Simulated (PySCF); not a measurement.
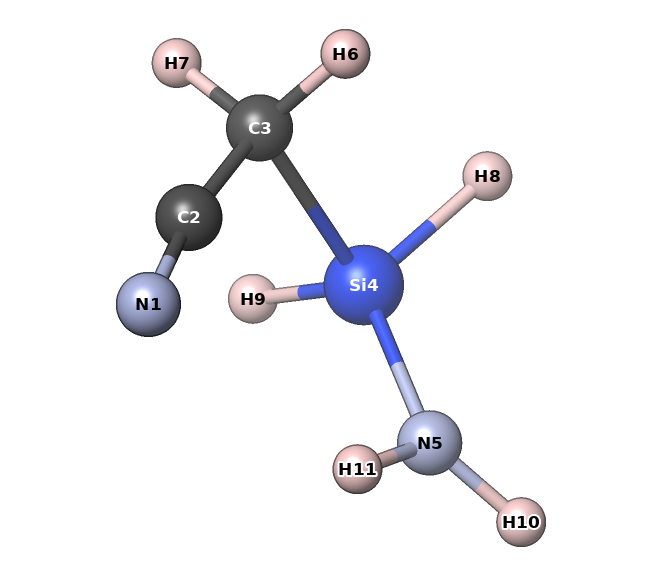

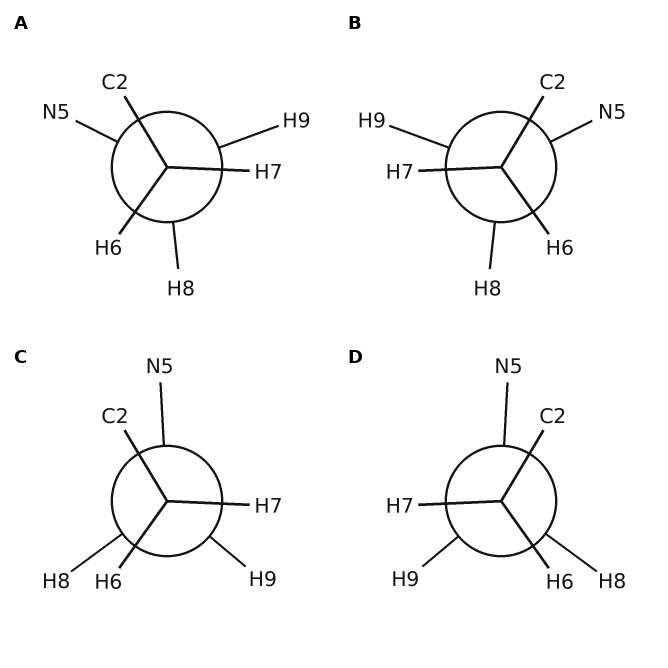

Atoms fade into the background with distance from the viewer. Bonds that would overlap in a projection are set slightly apart. Geometry: a frame of a GFN2-xTB molecular-dynamics simulation, not a minimum.

**Which Newman projection shows the view along C3–Si4, with C3 in front?**

A. The torsion angle C2–C3–Si4–N5 is −32°, synclinal (gauche).

Cost: the PBE0/pcSseg-1 NMR shielding run behind this (11 atoms in its input) took 21 s (wall time) on one thread (processor not recorded).
